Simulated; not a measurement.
A series of calculations on GePH6OF

### Relaxation

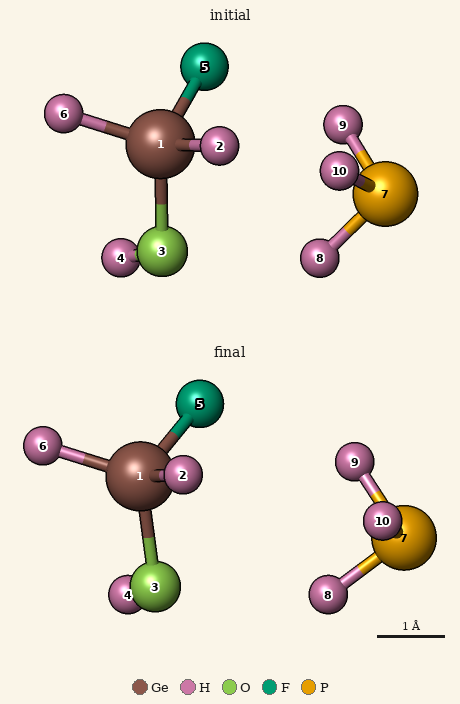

The structure of GePH6OF before (top) and after (bottom) a relaxation, at one scale.

The picture is a ball-and-stick view, seen at a tilt.

The run was meant to prepare an end point of a later path (reaction) calculation, from a guessed geometry; whether the relaxed structure still is that end point isn't judged here.

All numbers below come from RKS PBE-D4/def2-SVP. (no spin polarisation; force threshold 0.03 eV/Å; at most 50 steps)

What changed between the two?

The atom that moves furthest after the best rigid fit is H10 (0.68 Å). Largest moves by element: H 0.68 Å, P 0.39 Å, Ge 0.31 Å, O 0.21 Å, F 0.14 Å. Near-neighbour distances that change, for instance: Ge1–P7 3.487 → 4.117 Å, P7–H10 1.427 → 1.443 Å, P7–H8 1.435 → 1.441 Å, Ge1–H6 1.545 → 1.551 Å. Bond angles that change, for instance: H2–Ge1–O3 108.5° → 105.6°, O3–Ge1–H6 109.4° → 111.7°, Ge1–O3–H4 113.7° → 111.5°. After 8 accepted moves (9 points after the start) the energy has fallen by 4.49 kcal/mol. Largest force component: 0.61 eV/Å at the start, 0.029 eV/Å at the end. The line search rejected the trial step at point 4 of the run, counted from 0. The run took 12 s on 4 threads of Arm Neoverse V1, with other jobs on the host, peak memory 0.16 GiB.

### Relaxation

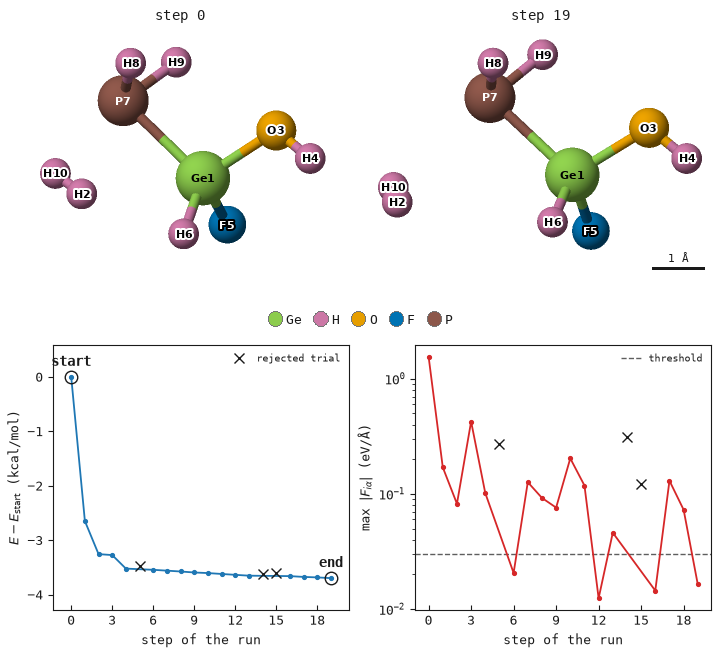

First and last geometry of a relaxation of GePH6OF, with the history of the run. The picture is a ball-and-stick view, seen at a tilt.

The run was meant to prepare an end point of a later path (reaction) calculation, from a guessed geometry; whether the relaxed structure still is that end point isn't judged here.

Method: RKS PBE-D4/def2-SVP.

Input file:
```yaml
crystal:
  periodic: [false, false, false]
  atoms:
    - { symbol: Ge, position_ang: [0.450989, 0.393523, -0.245334] }
    - { symbol: H, position_ang: [-0.064236, 0.011761, 2.43786] }
    - { symbol: O, position_ang: [1.881331, -0.184632, -1.156979] }
    - { symbol: H, position_ang: [1.73605, -1.047426, -1.593601] }
    - { symbol: F, position_ang: [-0.70045, 1.019486, -1.435284] }
    - { symbol: H, position_ang: [-0.29647, -0.786347, 0.43577] }
    - { symbol: P, position_ang: [1.126783, 2.196299, 0.986143] }
    - { symbol: H, position_ang: [2.233861, 1.434569, 1.509778] }
    - { symbol: H, position_ang: [1.888207, 2.674278, -0.143381] }
    - { symbol: H, position_ang: [0.041736, 0.632288, 2.794328] }
basis:
  gaussian: { orbitals: def2-SVP }
hamiltonian:
  xc: pbe
  dispersion: d4
relax:
  f_tol: 0.03
  max_steps: 50
output:
  orbitals: {}
```

Run as
```bash
dft run input.yaml --threads 4 --pin off --max-ram 5120MiB --backend cpu --events-out ev --progress --plain --runs-dir out
```

Did the run converge, and what did it change?

Answer. It converged. After 16 accepted moves (19 points after the start) the energy has fallen by 3.70 kcal/mol. Largest force component: 1.5 eV/Å at the start, 0.016 eV/Å at the end. The line search rejected the trial steps at points 5, 14, 15 of the run, counted from 0. The forces were under the threshold at step 6 (counted from 0), but the run went on from there. The largest move after the best rigid fit is that of H2, 0.92 Å. By element the largest moves are H 0.92 Å, O 0.31 Å, F 0.20 Å, Ge 0.20 Å, P 0.15 Å. Some distances before and after: H2–H10 0.723 → 0.770 Å, Ge1–P7 2.285 → 2.323 Å, Ge1–F5 1.770 → 1.766 Å. Bond angles that change, for instance: H6–Ge1–P7 120.3° → 116.7°, F5–Ge1–P7 106.0° → 108.5°, Ge1–O3–H4 113.2° → 111.0°.

| step | E − E(0), kcal/mol | largest force component, eV/Å | note |
| --- | --- | --- | --- |
| 0 | 0.00 | 1.5474 |  |
| 1 | -2.65 | 0.1699 |  |
| 2 | -3.26 | 0.0821 |  |
| 3 | -3.27 | 0.4243 |  |
| 4 | -3.52 | 0.1015 |  |
| 5 | -3.47 | 0.2729 | rejected |
| 6 | -3.54 | 0.0206 |  |
| 7 | -3.56 | 0.1264 |  |
| 8 | -3.57 | 0.0922 |  |
| 9 | -3.59 | 0.0760 |  |
| 10 | -3.60 | 0.2033 |  |
| 11 | -3.62 | 0.1182 |  |
| 12 | -3.64 | 0.0124 |  |
| 13 | -3.65 | 0.0460 |  |
| 14 | -3.63 | 0.3099 | rejected |
| 15 | -3.60 | 0.1206 | rejected |
| 16 | -3.66 | 0.0145 |  |
| 17 | -3.67 | 0.1301 |  |
| 18 | -3.68 | 0.0728 |  |
| 19 | -3.70 | 0.0164 |  |

### Path

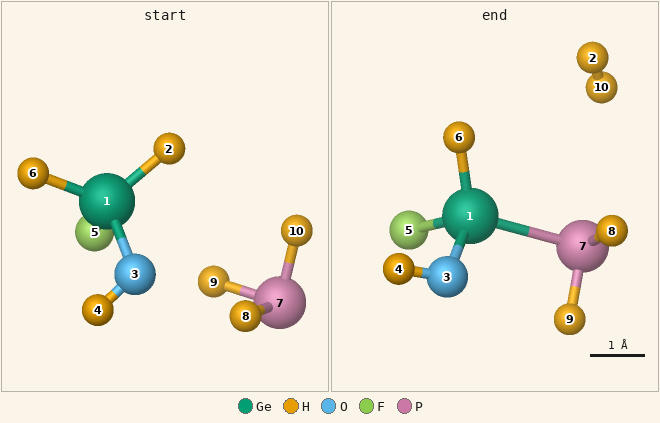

The two relaxed end points of a path for GePH6OF, made up at the start of GeH3OF and PH3. The picture is a ball-and-stick view, seen at a tilt.

Theory: RKS PBE-D4/def2-SVP.

Set-up: 5 movable images; climbing image; force threshold 0.03 eV/Å; iteration limit 60.

Start:
```xyz
10

Ge   -0.0945   -0.4624   -0.0814
H    -0.4600   -0.3201    1.4073
O     1.6724   -0.7278   -0.1202
H     1.9934   -0.8645   -1.0322
F    -0.4433    1.0656   -0.8926
H    -0.8539   -1.5296   -0.9111
P     1.9606    2.7827    1.4000
H     2.4838    1.5081    0.9772
H     0.9026    2.7156    0.4245
H     1.1367    2.1762    2.4179
```

End:
```xyz
10

Ge    0.5957    0.2944   -0.3792
H    -0.6079    0.3913    3.2341
O     1.9918   -0.3204   -1.3195
H     1.7260   -1.0648   -1.8936
F    -0.6118    0.8077   -1.5611
H    -0.0984   -0.8288    0.4432
P     1.3116    2.1627    0.8017
H     2.2479    1.3465    1.5354
H     2.2759    2.4492   -0.2303
H    -0.5330    1.1060    2.9587
```

### What barrier does the band find between them, and by what path?

Forward barrier 2.62 eV, backward barrier 2.60 eV, with image 3 at the top; the reaction energy is +0.01 eV. Breaking: Ge1–H2 (1.54 → 1.83 at the top → 3.81 Å), P7–H10 (1.44 → 1.81 at the top → 3.03 Å). Forming: Ge1–P7 (4.12 → 2.70 at the top → 2.32 Å), H2–H10 (3.13 → 1.07 at the top → 0.77 Å). The band converged in 21 iterations, with a climbing image at the top.

Energies of the converged images:

```json
{"image": "0", "path (Å)": "0.00", "E (eV)": "0.000"}
{"image": "1", "path (Å)": "0.90", "E (eV)": "0.046"}
{"image": "2", "path (Å)": "1.81", "E (eV)": "0.496"}
{"image": "3", "path (Å)": "2.71", "E (eV)": "2.617"}
{"image": "4", "path (Å)": "4.47", "E (eV)": "0.165"}
{"image": "5", "path (Å)": "6.24", "E (eV)": "0.020"}
{"image": "6", "path (Å)": "8.01", "E (eV)": "0.012"}
```

The geometry at the top of the path:

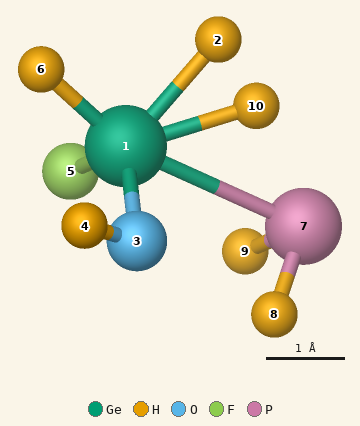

Limits of the set-up: the start holds two separate molecules, 2.5 Å apart at their closest, whose relative position is a soft coordinate.
